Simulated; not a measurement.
## Atomic calculation for Kr

- system: a free Kr atom in the configuration [Ar] 3d10 4s2 4p6.
- method: non-relativistic Kohn-Sham, r2SCAN, spin-polarised, spherical densities, point nucleus (the in-house radial solver)

**Input file**
```
Z 36
configuration [Kr]
relativity non-relativistic
functional r2scan,r2scan
spin polarised
nucleus point
```

Energies in input and log are in hartree, lengths in bohr.

Hardware: 1 CPU thread, shared host.

**The program's output**
```
1s      1   1.0000        -512.06905801
2s      1   1.0000         -66.89594563
2p      1   3.0000         -60.43082056
3s      1   1.0000          -9.57965459
3p      1   3.0000          -7.25622668
3d      1   5.0000          -3.11652153
4s      1   1.0000          -0.84755744
4p      1   3.0000          -0.35581976
1s      2   1.0000        -512.06905801
2s      2   1.0000         -66.89594563
2p      2   3.0000         -60.43082056
3s      2   1.0000          -9.57965459
3p      2   3.0000          -7.25622668
3d      2   5.0000          -3.11652153
4s      2   1.0000          -0.84755744
4p      2   3.0000          -0.35581976
Etot -2753.8046215811196
Ekin 2752.2513870229704
Encl -6582.843718410677
Eh 1172.3534459799798
Exc -95.56573617339295
err 1.5941849043081738e-07
it 12
```

**Orbitals**

| orbital | occupation | energy (eV) | ⟨r⟩ (bohr) | outer maximum (bohr) |
| --- | --- | --- | --- | --- |
| 1s up | 1 | −13934.1 | 0.04246 | 0.0281 |
| 1s down | 1 | −13934.1 | 0.04246 | 0.0281 |
| 2s up | 1 | −1820.3 | 0.1876 | 0.158 |
| 2s down | 1 | −1820.3 | 0.1876 | 0.158 |
| 2p up | 3 | −1644.4 | 0.1619 | 0.125 |
| 2p down | 3 | −1644.4 | 0.1619 | 0.125 |
| 3s up | 1 | −260.676 | 0.5401 | 0.476 |
| 3s down | 1 | −260.676 | 0.5401 | 0.476 |
| 3p up | 3 | −197.452 | 0.5446 | 0.467 |
| 3p down | 3 | −197.452 | 0.5446 | 0.467 |
| 3d up | 5 | −84.805 | 0.5537 | 0.412 |
| 3d down | 5 | −84.805 | 0.5537 | 0.412 |
| 4s down | 1 | −23.063 | 1.612 | 1.37 |
| 4s up | 1 | −23.063 | 1.612 | 1.37 |
| 4p down | 3 | −9.682 | 1.942 | 1.56 |
| 4p up | 3 | −9.682 | 1.942 | 1.56 |

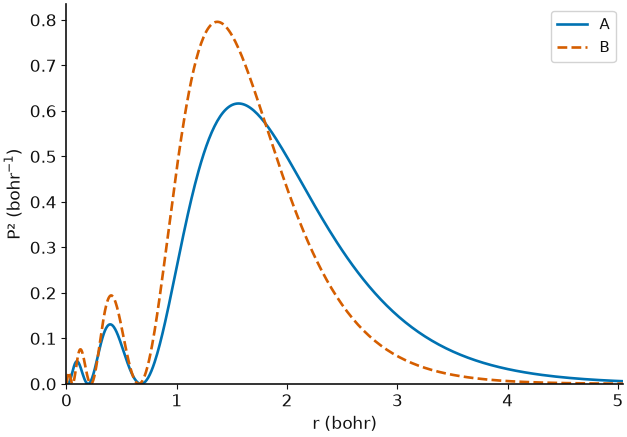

*The radial probability densities P² of 4p and 4s.*

A is 4p; B is 4s. 4s: outer maximum at 1.37 bohr, ⟨r⟩ = 1.61 bohr, 3 nodes, eigenvalue −23.1 eV; 4p: outer maximum at 1.56 bohr, ⟨r⟩ = 1.94 bohr, 2 nodes, eigenvalue −9.68 eV.

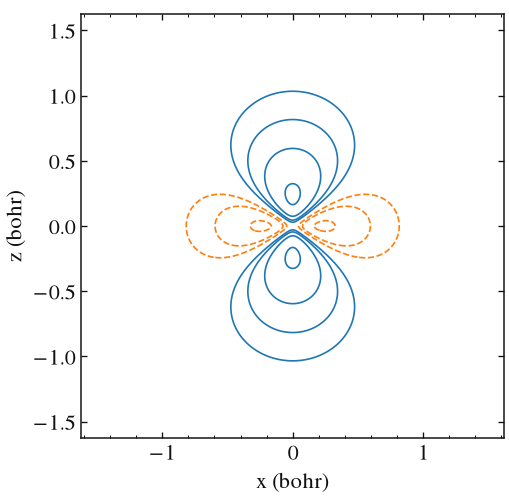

*The 3d(z²) orbital. The radial function comes from the spherical calculation and is multiplied by a real spherical harmonic; the overall sign is chosen so that the largest lobe of P(r) is positive. In the xz plane through the nucleus, contours of ψ are drawn, solid for positive and dashed for negative values, each about twice the one before.*

It has two nodal cones about z and no radial node. The maximum of P² lies at 0.412 bohr, ⟨r⟩ = 0.554 bohr, 90 % of the charge lies within 0.904 bohr, and the eigenvalue is −84.8 eV, with 10 electrons in the shell.

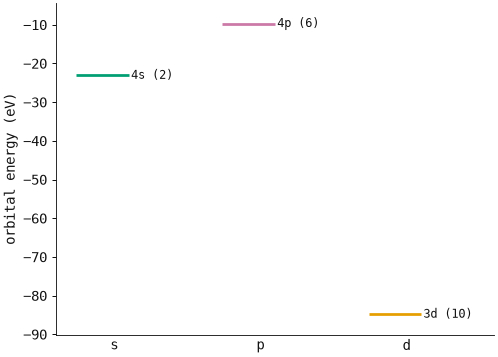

*The outer levels are drawn by angular momentum (occupations in brackets).*

The highest occupied level is 4p at −9.68 eV. From the top down the occupied levels run 4p (−9.68 eV), 4s (−23.1 eV), 3d (−84.8 eV).

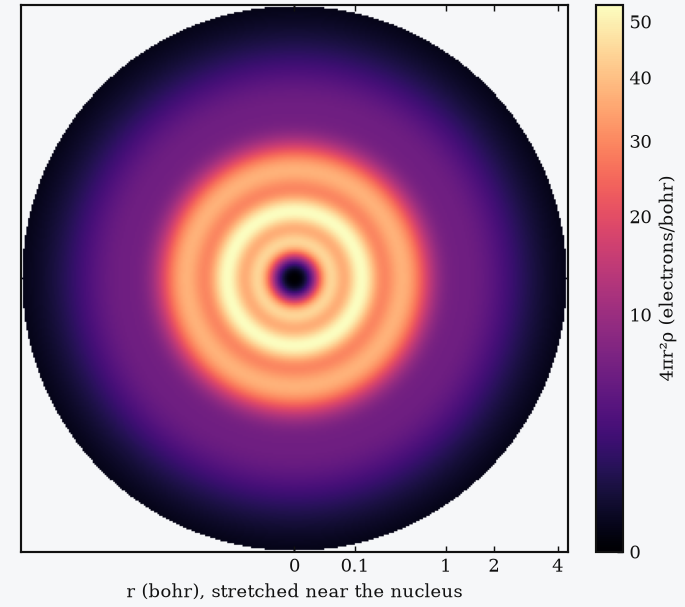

*The radial density 4πr²ρ as a disc about the nucleus, with the radius drawn as r to the power 0.4.*

There are 3 maxima, at r = 0.0302, 0.133 and 0.434 bohr, parted by minima at 0.0616 and 0.277 bohr, inside which lie 2.1 and 11.1 electrons. The configuration has 4 principal shells, so not every shell has a maximum of its own.

**Results in brief**

- outcome: converged
- total energy: −2753.8046 hartree
- kinetic energy: 2752.2514 hartree
- electron–nucleus energy: −6582.8437 hartree
- Hartree energy: 1172.3534 hartree
- exchange–correlation energy: −95.565736 hartree
- radius at density 0.001 e/bohr³: 4.02 bohr
- SCF iterations: 12

The run behind this took 0.27 s of wall time on one thread (processor not recorded).
